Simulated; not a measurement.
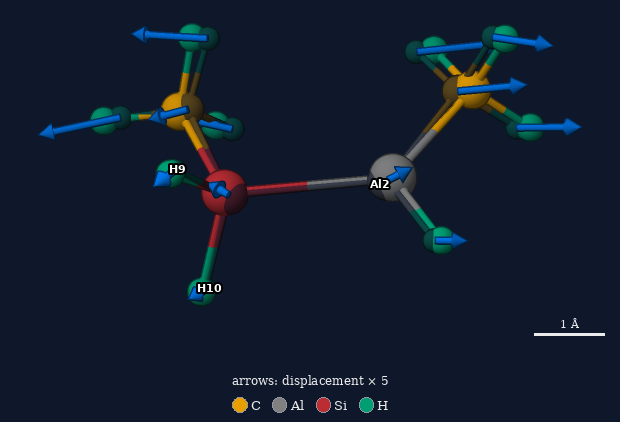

A relaxation of C2H9AlSi (coarse preliminary run). The starting structure is drawn faded, the final one solid; blue arrows show the displacements, magnified 5 times. The two geometries are superimposed by the best rigid fit.

The picture is a ball-and-stick view, seen from a free direction.

The start comes from a force field.

Level of theory: RKS PBE-D4/def2-SVP. Set-up: force threshold 0.03 eV/Å; at most 200 steps.

> What happened in the run?

An H atom moves most after the best rigid fit: 0.25 Å. By element the largest moves are H 0.25 Å, C 0.21 Å, Si 0.09 Å, Al 0.08 Å. Near-neighbour distances that change, for instance: Al–Si 2.328 → 2.468 Å, C–H 0.992 → 1.109 Å, C–H 1.181 → 1.109 Å, H–Si 1.449 → 1.515 Å. Bond angles that change, for instance: H–C–H 114.4° → 108.1°, Si–C–H 104.7° → 110.8°, H–Si–H 110.2° → 105.1°. Over 6 geometry steps the energy falls by 0.601 eV. Largest force component: 6.3 eV/Å at the start, 0.021 eV/Å at the end. The forces were under the threshold at step 3 (counted from 0), but the run went on from there.

The run behind this (13 atoms in its input) needed 9 s of wall time on 4 threads of Arm Neoverse V1. The command was `dft run in.yaml --threads 4 --pin off --events-out ev --progress --plain --max-ram 10444MiB`. The host was shared, so the time is rough. The program was a development build.
